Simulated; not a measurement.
# Run report: Al₃₃As₃₂, geometry relaxation (part 1 of 3)

Al₃₃As₃₂ (defect cell, 65 atoms in the cell), computed with DFT, PBEsol, PAW, plane waves.

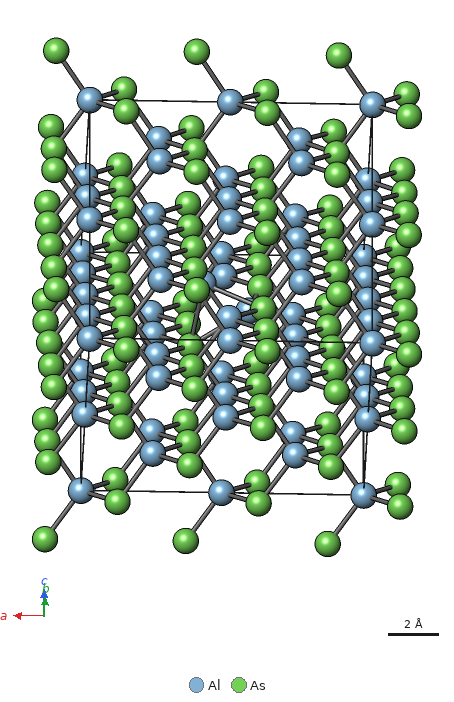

*The structure as given in the input (ball-and-stick view of the cell of the calculation, seen at an oblique angle; bonded neighbours outside the cell are drawn too). An atom can appear more than once, as a periodic image.*

### The input
```yaml
crystal:
  lattice:
    - [11.348197, 0.000000, 0.000000]
    - [0.000000, 11.348197, 0.000000]
    - [0.000000, 0.000000, 11.348197]
  atoms:
    - { symbol: Al, position: [0.999100, 0.999848, 0.998499] }
    - { symbol: Al, position: [0.000171, 0.000526, 0.496631] }
    - { symbol: Al, position: [0.001310, 0.500113, 0.999331] }
    - { symbol: Al, position: [0.000477, 0.499123, 0.499632] }
    - { symbol: Al, position: [0.502323, 0.000194, 0.999686] }
    - { symbol: Al, position: [0.503221, 0.998700, 0.499867] }
    - { symbol: Al, position: [0.502965, 0.497036, 0.998985] }
    - { symbol: Al, position: [0.419327, 0.416641, 0.498700], spin: 0.167 }
    - { symbol: Al, position: [0.249146, 0.251100, 0.002252] }
    - { symbol: Al, position: [0.250077, 0.248582, 0.500474] }
    - { symbol: Al, position: [0.251355, 0.749193, 0.003074] }
    - { symbol: Al, position: [0.250227, 0.749140, 0.500136] }
    - { symbol: Al, position: [0.753088, 0.245244, 0.002825] }
    - { symbol: Al, position: [0.751536, 0.249378, 0.501242] }
    - { symbol: Al, position: [0.748253, 0.752760, 0.997146] }
    - { symbol: Al, position: [0.748646, 0.747643, 0.502208] }
    - { symbol: Al, position: [0.249533, 0.001694, 0.249372] }
    - { symbol: Al, position: [0.250714, 0.000799, 0.749294] }
    - { symbol: Al, position: [0.250530, 0.498731, 0.249448] }
    - { symbol: Al, position: [0.249185, 0.499517, 0.748017] }
    - { symbol: Al, position: [0.748275, 0.999888, 0.250710] }
    - { symbol: Al, position: [0.752030, 0.001065, 0.746867] }
    - { symbol: Al, position: [0.747006, 0.501047, 0.252920] }
    - { symbol: Al, position: [0.750475, 0.497923, 0.750661] }
    - { symbol: Al, position: [0.997955, 0.252393, 0.249431] }
    - { symbol: Al, position: [0.000803, 0.249791, 0.749198] }
    - { symbol: Al, position: [0.000602, 0.748464, 0.250707] }
    - { symbol: Al, position: [0.001276, 0.749998, 0.749596] }
    - { symbol: Al, position: [0.497965, 0.251137, 0.250932] }
    - { symbol: Al, position: [0.501442, 0.250788, 0.748302] }
    - { symbol: Al, position: [0.499727, 0.752320, 0.251595] }
    - { symbol: Al, position: [0.500324, 0.751834, 0.749881] }
    - { symbol: Al, position: [0.584700, 0.585813, 0.502065], spin: 0.167 }
    - { symbol: As, position: [0.122247, 0.124666, 0.123418] }
    - { symbol: As, position: [0.128434, 0.121443, 0.625688] }
    - { symbol: As, position: [0.124814, 0.623074, 0.123372] }
    - { symbol: As, position: [0.127251, 0.625594, 0.626247] }
    - { symbol: As, position: [0.624783, 0.126671, 0.127841] }
    - { symbol: As, position: [0.625859, 0.125775, 0.625134] }
    - { symbol: As, position: [0.628056, 0.625456, 0.126682] }
    - { symbol: As, position: [0.621995, 0.624381, 0.625892], spin: 0.167 }
    - { symbol: As, position: [0.373950, 0.377003, 0.124255] }
    - { symbol: As, position: [0.377273, 0.374560, 0.625225], spin: 0.167 }
    - { symbol: As, position: [0.372545, 0.875541, 0.123983] }
    - { symbol: As, position: [0.375882, 0.874845, 0.627137] }
    - { symbol: As, position: [0.875382, 0.374715, 0.126004] }
    - { symbol: As, position: [0.873867, 0.374645, 0.626759] }
    - { symbol: As, position: [0.874559, 0.877462, 0.123190] }
    - { symbol: As, position: [0.878574, 0.876280, 0.624816] }
    - { symbol: As, position: [0.375966, 0.126021, 0.373722] }
    - { symbol: As, position: [0.375075, 0.125079, 0.878001] }
    - { symbol: As, position: [0.374194, 0.628379, 0.373403], spin: 0.167 }
    - { symbol: As, position: [0.374781, 0.625599, 0.874869] }
    - { symbol: As, position: [0.875246, 0.122023, 0.377194] }
    - { symbol: As, position: [0.874272, 0.123559, 0.875374] }
    - { symbol: As, position: [0.874545, 0.625643, 0.374130] }
    - { symbol: As, position: [0.875056, 0.624411, 0.871451] }
    - { symbol: As, position: [0.123669, 0.376489, 0.376237] }
    - { symbol: As, position: [0.126818, 0.373072, 0.878070] }
    - { symbol: As, position: [0.122830, 0.875027, 0.372546] }
    - { symbol: As, position: [0.122600, 0.873380, 0.873240] }
    - { symbol: As, position: [0.624488, 0.374011, 0.375160], spin: 0.167 }
    - { symbol: As, position: [0.626538, 0.374746, 0.873924] }
    - { symbol: As, position: [0.625978, 0.872823, 0.376020] }
    - { symbol: As, position: [0.624843, 0.876360, 0.873832] }
  symmetry: { detect: false }
kpoints:
  mp_grid: { grid: [1, 1, 1], shift: [0.25, 0.25, 0.25] }
hamiltonian:
  xc: pbesol
magnetization:
  spin_polarized: true
scf:
  occupations: { method: fermi_dirac, width: 0.01 }
relax:
  f_tol: 0.03
  max_steps: 80
  escape_saddle: false
  adjacent_minimum: "off"
output:
  forces: true
  eigenvalues: true
  populations: true
  write_density: true
  write_potential: true
  elf: true
  volumetric_format: npy
```

Launched with:
```bash
dft run in.yaml --threads 4 --pin off --max-ram 42750MiB --runs-dir r --events-out ev --progress --plain --backend cuda --devices 0, --max-vram 37GiB
```

### Log
```
Pseudopotentials: kind: paw
Functional definition: PBEsol
  exchange = pbesol_x
  correlation = pbesol_c
Crystal: 65 atoms, lattice volume = 1461.439 Å³
Basis set: ecut = 420 eV, 28425 PW (Γ), exchange–correlation on 160×160×160 points (8 copies of the dense FFT grid, shifted against one another)
Bands: 356, of which v1, the nominal top of the filled ones, is band 290 counted from 1 (289 counted from 0)
Symmetry: 1 space group operations
k-points: 1
Non-local potential: Al, projectors of the file, l = 0: 2, l = 1: 2, l = 2: 1
Non-local potential: As, projectors of the file, l = 0: 2, l = 1: 2, l = 2: 3, l = 3: 1
PAW form: soft (Blöchl's): semilocal exchange-correlation on the pseudo side does not see the compensation charge
PAW frozen core: Al, regenerated for the run's functional, and the local potential with it (the file was generated under x = pbe(κ = 0.804, μ = 0.2195149727645171), c = pbe(β = 0.06672455060314922))
PAW frozen core: As, regenerated for the run's functional, and the local potential with it (the file was generated under x = pbe(κ = 0.804, μ = 0.2195149727645171), c = pbe(β = 0.06672455060314922))
PAW one-centre angular grid: Al, 110 points (default); XC on 64 Gauss nodes
PAW one-centre angular grid: As, 590 points (default); XC on 64 Gauss nodes
Initial density: superposition of atomic densities (chi_scale 0.1, normalization cell)
Starting moments: Σ|m| = 1.002 μB on 6 of 65 sites
Initial wavefunctions: pseudopotential atomic-orbital guess
Functional: x = pbesol(κ = 0.804, μ = 0.12345679012345678), c = pbesol(β = 0.046)
SCF iter   1: F=—  HF=-171339.893174 eV  |F-HF|=—  |Δ(HF+E_count)|=         —  Δρ=2.06e-2 (↑2.05e-2 ↓2.06e-2)  dr2=3.22e1  dr2_m=1.48e-1  M=0.825 μB ∫|m|=0.841 μB  β_m=0.30  ethr=3.10e-3  ⟨swp⟩=6.0  Hψ=2746  notcnv=0  defer=59
preconditioner: auto → Resta (q_TF=auto, 2.338 Å⁻¹)  ε∞=4.3  [insulator: Δε(μ)=0.047 eV  Ē_g=8.581 eV  σ=0.010 eV  W_gap=0.83  n_scr=304 (ndim 8)  ℏωp=15.6 eV  f_vac=0.000  D(μ)=15.95/eV (n_scr^D=80)  ε∞_Penn≈4.3]
spin=Collinear: Resta preconditioning applied to the charge; magnetization (m = ρ↑ − ρ↓) channel mixes plain (no charge-response kernel on spin).
SCF iter   2: F=—  HF=-171334.885874 eV  |F-HF|=—  |Δ(HF+E_count)|=    5.01e0  Δρ=1.49e-2 (↑1.49e-2 ↓1.49e-2)  dr2=1.60e1  dr2_m=7.41e-2  M=0.943 μB ∫|m|=0.960 μB  β_m=0.30  ethr=3.10e-3  ⟨swp⟩=2.0  Hψ=830  notcnv=0  defer=122
SCF iter   3: F=—  HF=-171330.284661 eV  |F-HF|=—  |Δ(HF+E_count)|=    4.60e0  Δρ=4.07e-3 (↑4.07e-3 ↓3.98e-3)  dr2=9.38e-1  dr2_m=3.61e-2  M=0.942 μB ∫|m|=0.964 μB  β_m=0.30  ethr=2.76e-3  ⟨swp⟩=6.0  Hψ=884  notcnv=0  defer=125
SCF iter   4: F=—  HF=-171330.129788 eV  |F-HF|=—  |Δ(HF+E_count)|=   1.55e-1  Δρ=1.95e-3 (↑1.72e-3 ↓1.95e-3)  dr2=1.85e-1  dr2_m=1.88e-2  M=0.985 μB ∫|m|=1.018 μB  β_m=0.30  ethr=1.62e-4  ⟨swp⟩=4.0  Hψ=1329  notcnv=0  defer=116
SCF iter   5: F=—  HF=-171330.119073 eV  |F-HF|=—  |Δ(HF+E_count)|=   1.07e-2  Δρ=1.31e-3 (↑1.22e-3 ↓1.31e-3)  dr2=5.88e-2  dr2_m=9.46e-3  M=0.992 μB ∫|m|=1.033 μB  β_m=0.30  ethr=3.19e-5  ⟨swp⟩=3.0  Hψ=1313  notcnv=0  defer=116
SCF iter   6: F=—  HF=-171330.132796 eV  |F-HF|=—  |Δ(HF+E_count)|=   1.37e-2  Δρ=6.81e-4 (↑6.81e-4 ↓6.47e-4)  dr2=6.35e-3  dr2_m=4.79e-3  M=0.995 μB ∫|m|=1.044 μB  β_m=0.30  ethr=1.02e-5  ⟨swp⟩=3.0  Hψ=1206  notcnv=0  defer=116
SCF iter   7: F=—  HF=-171330.137424 eV  |F-HF|=—  |Δ(HF+E_count)|=   4.63e-3  Δρ=4.54e-4 (↑4.54e-4 ↓4.54e-4)  dr2=1.27e-3  dr2_m=2.47e-3  M=0.996 μB ∫|m|=1.053 μB  β_m=0.30  ethr=1.10e-6  ⟨swp⟩=2.0  Hψ=1247  notcnv=0  defer=116
Mixer restart at iter 7: flushing history
spin-set hold released at iteration 7 (site moments contracting): the magnetisation degrees of freedom join the quasi-Newton model from the next iteration; the mixer history was flushed
SCF iter   8: F=—  HF=-171330.138447 eV  |F-HF|=—  |Δ(HF+E_count)|=   1.02e-3  Δρ=3.29e-4 (↑3.29e-4 ↓3.27e-4)  dr2=6.76e-4  dr2_m=1.28e-3  M=0.997 μB ∫|m|=1.061 μB  β_m=0.65  ethr=2.19e-7  ⟨swp⟩=2.0  Hψ=1016  notcnv=0  defer=116
SCF iter   9: F=—  HF=-171330.140239 eV  |F-HF|=—  |Δ(HF+E_count)|=   1.79e-3  Δρ=4.82e-5 (↑4.10e-5 ↓4.82e-5)  dr2=1.13e-4  dr2_m=1.89e-5  M=0.999 μB ∫|m|=1.084 μB  β_m=0.67  ethr=1.17e-7  ⟨swp⟩=3.0  Hψ=1222  notcnv=0  defer=116
SCF iter  10: F=—  HF=-171330.140305 eV  |F-HF|=—  |Δ(HF+E_count)|=   6.66e-5  Δρ=2.81e-5 (↑2.51e-5 ↓2.81e-5)  dr2=2.17e-5  dr2_m=6.93e-6  M=0.999 μB ∫|m|=1.086 μB  β_m=0.84  ethr=3.89e-9  ⟨swp⟩=22.0  Hψ=8542  notcnv=0
SCF iter  11: F=—  HF=-171330.140353 eV  |F-HF|=—  |Δ(HF+E_count)|=   4.76e-5  Δρ=9.98e-6 (↑5.33e-6 ↓9.98e-6)  dr2=5.20e-6  dr2_m=5.85e-7  M=0.999 μB ∫|m|=1.088 μB  β_m=0.92  ethr=3.75e-9  ⟨swp⟩=14.0  Hψ=6380  notcnv=0
SCF iter  12: F=-171330.140355 eV  HF=-171330.140356 eV  |F-HF|=1.38e-6  |Δ(HF+E_count)|=   3.19e-6  Δρ=3.22e-6 (↑3.22e-6 ↓1.91e-6)  dr2=1.47e-6  dr2_m=4.46e-8  M=0.999 μB ∫|m|=1.088 μB  ethr=8.98e-10  ⟨swp⟩=13.0  Hψ=6231  notcnv=0
SCF 1 converged in 12 iterations: F = -171330.140355 eV  dr2 = 1.47e-6
  greatest PAW one-centre occupation: 0.999 electrons in one spin orbital (limit 2), on the As atom at site 42 (counted from 0), in its partial waves of l = 2
relax step   1: F+E_penalty+E_count = -171330.14035461 eV  Δ(F+E_penalty+E_count) = +0.000e0 eV  max|allowed force component| = 4.138e1 eV/Å  Δτ_max = 0.0000 Å  (12 SCF iters, dr2 threshold 2.25e-5 eV, accepted)
Initial density: handed on by an earlier stage of this run
Starting moments: Σ|m| = 1.002 μB on 6 of 65 sites; this step starts from the density that it was given
Initial wavefunctions: those handed on with the density
iter 1 solved again at ethr=1.10e-4 eV; its pass at ethr=3.10e-3 eV (dr2=6.35e-1 eV) is discarded
SCF iter   1: F=—  HF=-171346.556025 eV  |F-HF|=—  |Δ(HF+E_count)|=         —  Δρ=3.37e-3 (↑2.97e-3 ↓3.37e-3)  dr2=6.40e-1  dr2_m=1.01e-2  M=1.000 μB ∫|m|=1.094 μB  β_m=0.30  ethr=1.10e-4  ⟨swp⟩=2.0  Hψ=2688  notcnv=0  defer=120
preconditioner: auto → Resta (q_TF=auto, 2.338 Å⁻¹)  ε∞=4.5  [insulator: Δε(μ)=0.179 eV  Ē_g=8.338 eV  σ=0.010 eV  W_gap=1.00  n_scr=304 (ndim 8)  ℏωp=15.6 eV  f_vac=0.001  D(μ)=0.03/eV (n_scr^D=0)  ε∞_Penn≈4.5]
spin=Collinear: Resta preconditioning applied to the charge; magnetization (m = ρ↑ − ρ↓) channel mixes plain (no charge-response kernel on spin).
SCF iter   2: F=—  HF=-171346.439150 eV  |F-HF|=—  |Δ(HF+E_count)|=   1.17e-1  Δρ=2.37e-3 (↑2.10e-3 ↓2.37e-3)  dr2=2.62e-1  dr2_m=5.23e-3  M=1.000 μB ∫|m|=1.092 μB  β_m=0.58  ethr=1.10e-4  ⟨swp⟩=2.0  Hψ=856  notcnv=0  defer=120
SCF iter   3: F=—  HF=-171346.365696 eV  |F-HF|=—  |Δ(HF+E_count)|=   7.35e-2  Δρ=4.31e-4 (↑3.94e-4 ↓4.31e-4)  dr2=8.91e-3  dr2_m=1.36e-4  M=1.000 μB ∫|m|=1.087 μB  β_m=0.62  ethr=4.53e-5  ⟨swp⟩=3.0  Hψ=1184  notcnv=0  defer=122
SCF iter   4: F=—  HF=-171346.364004 eV  |F-HF|=—  |Δ(HF+E_count)|=   1.69e-3  Δρ=1.15e-4 (↑1.15e-4 ↓1.15e-4)  dr2=8.97e-4  dr2_m=5.44e-6  M=1.000 μB ∫|m|=1.086 μB  β_m=0.72  ethr=1.54e-6  ⟨swp⟩=2.0  Hψ=1299  notcnv=0  defer=124
SCF iter   5: F=—  HF=-171346.363932 eV  |F-HF|=—  |Δ(HF+E_count)|=   7.18e-5  Δρ=3.35e-5 (↑3.35e-5 ↓3.31e-5)  dr2=1.01e-4  dr2_m=4.07e-7  M=1.000 μB ∫|m|=1.085 μB  β_m=0.78  ethr=1.55e-7  ⟨swp⟩=2.0  Hψ=1167  notcnv=0  defer=124
relax step   2: F+E_penalty+E_count = -171346.36393958 eV  Δ(F+E_penalty+E_count) = -1.622e1 eV  max|allowed force component| = 1.236e1 eV/Å  Δτ_max = 0.1945 Å  (6 SCF iters, dr2 threshold 1.00e-4 eV, accepted)
preconditioner: auto → Resta (q_TF=auto, 2.338 Å⁻¹)  ε∞=4.5  [insulator: Δε(μ)=0.205 eV  Ē_g=8.336 eV  σ=0.010 eV  W_gap=1.00  n_scr=304 (ndim 8)  ℏωp=15.6 eV  f_vac=0.002  D(μ)=0.01/eV (n_scr^D=0)  ε∞_Penn≈4.5]
spin=Collinear: Resta preconditioning applied to the charge; magnetization (m = ρ↑ − ρ↓) channel mixes plain (no charge-response kernel on spin).
relax step   3: F+E_penalty+E_count = -171350.19746734 eV  Δ(F+E_penalty+E_count) = -3.834e0 eV  max|allowed force component| = 3.968e0 eV/Å  Δτ_max = 0.1943 Å  (5 SCF iters, dr2 threshold 1.00e-4 eV, accepted)
preconditioner: auto → Resta (q_TF=auto, 2.338 Å⁻¹)  ε∞=4.5  [insulator: Δε(μ)=0.211 eV  Ē_g=8.333 eV  σ=0.010 eV  W_gap=1.00  n_scr=304 (ndim 8)  ℏωp=15.6 eV  f_vac=0.002  D(μ)=0.01/eV (n_scr^D=0)  ε∞_Penn≈4.5]
spin=Collinear: Resta preconditioning applied to the charge; magnetization (m = ρ↑ − ρ↓) channel mixes plain (no charge-response kernel on spin).
relax step   4: F+E_penalty+E_count = -171351.07950148 eV  Δ(F+E_penalty+E_count) = -8.820e-1 eV  max|allowed force component| = 1.637e0 eV/Å  Δτ_max = 0.1946 Å  (5 SCF iters, dr2 threshold 1.00e-4 eV, accepted)
preconditioner: auto → Resta (q_TF=auto, 2.338 Å⁻¹)  ε∞=4.5  [insulator: Δε(μ)=0.210 eV  Ē_g=8.329 eV  σ=0.010 eV  W_gap=1.00  n_scr=304 (ndim 8)  ℏωp=15.6 eV  f_vac=0.002  D(μ)=0.01/eV (n_scr^D=0)  ε∞_Penn≈4.5]
spin=Collinear: Resta preconditioning applied to the charge; magnetization (m = ρ↑ − ρ↓) channel mixes plain (no charge-response kernel on spin).
```

The PBEsol relaxation behind this (65 atoms in its input) took 12 s of wall time on one NVIDIA H100 GPU, with 4 threads of AMD EPYC 7R13. The host was shared, and the program was a development build.
